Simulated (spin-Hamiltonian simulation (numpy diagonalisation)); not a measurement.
# A muon bound to an electron: polarisation and precession

Computed from the exact levels of a muon and an electron spin that couple to one another. The muon's hyperfine coupling is 645 MHz along its axis and 558 MHz across it; the field makes 35.3° with the axis. In the right-hand plot larger points have a larger amplitude, and those under 0.02 are left out.

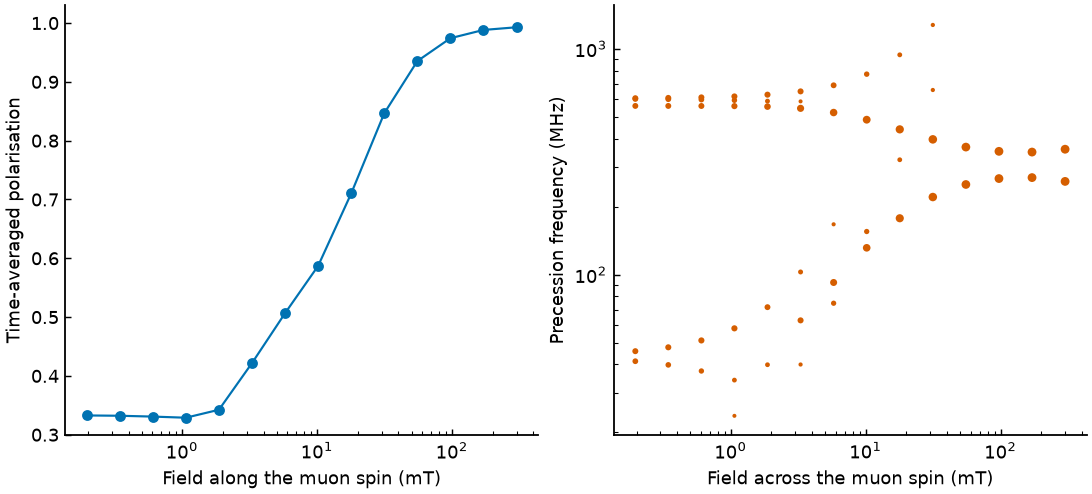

At the lowest field the muon keeps 33 % of its polarisation on average; at 300 mT along its spin it keeps 99 %. The field decouples it from the electron. At 300 mT across the spin two frequencies remain, 258.50 and 358.86 MHz. Their sum, 617.4 MHz, is close to the coupling for this field direction, √(A∥² cos²θ + A⊥² sin²θ) = 617.3 MHz.
